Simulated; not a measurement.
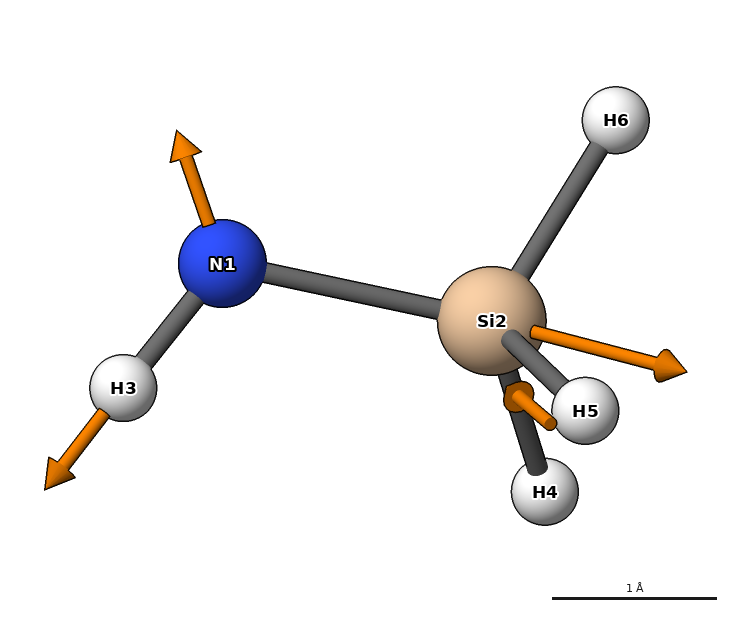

Arrows show the forces on the atoms, 0.4 Å of arrow for 1 eV/Å; forces under a tenth of the largest aren't drawn. Charge 0, doublet. Level of theory: UHF-CCSD(T) (frozen core)/def2-TZVPP.

Question: On which atom is the force largest, and how large is it?

Answer: On Si2: 2.83 eV/Å.

Question: Which bond do the forces act along most?

Answer: Si2–H5, now 1.608 Å: the forces pull its atoms together, so a first step downhill shortens it.

List the force components in the frame of the picture (x right, y up, z towards the viewer), in eV/Å.

| atom | Fx | Fy | Fz |
| --- | --- | --- | --- |
| N1 | −0.51 | 1.48 | −0.07 |
| Si2 | 2.37 | −0.62 | 1.41 |
| H3 | −0.93 | −1.21 | 0.20 |
| H4 | −0.09 | −0.12 | −0.23 |
| H5 | −0.69 | 0.59 | −1.31 |
| H6 | −0.15 | −0.11 | 0.00 |

Time and hardware: the CCSD(T)/def2-TZVPP run behind this (6 atoms in its input) needed 96 s of wall time on 2 threads (processor not recorded). The program was a development build.
